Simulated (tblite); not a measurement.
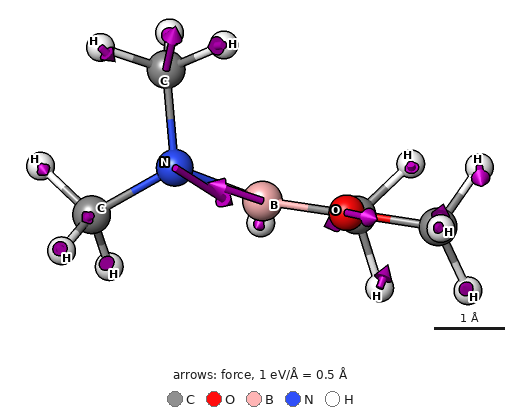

Starting geometry of C₄H₁₂BNO with the computed forces as purple arrows. The picture is a ball-and-stick view, seen from a free direction.

The calculation used GFN2-xTB geometry optimisation, gas phase in tblite 0.8.0. 

> What follows when this structure is relaxed?

It isn't relaxed: the largest force vector, on the N atom, is 2.77 eV/Å. The final displacements have little in common with the starting forces (cosine between the two patterns 0.13). The atom that moves furthest after the best rigid fit is an H atom (1.41 Å). By element the largest moves are H 1.41 Å, C 0.86 Å, O 0.62 Å, B 0.47 Å, N 0.36 Å. Among the contacts that change: B–N 1.520 → 1.376 Å, C–O 1.381 → 1.422 Å, C–H 1.119 → 1.084 Å, C–H 1.130 → 1.099 Å. Among the angles between lasting bonds that change: B–N–C 115.0° → 126.0°, B–N–C 112.9° → 122.9°, C–O–C 104.5° → 112.9°. Over 171 geometry steps the energy falls by 35.8 kcal/mol. Cost: 0.79 s on 1 thread of Arm Neoverse V2 (shared host).
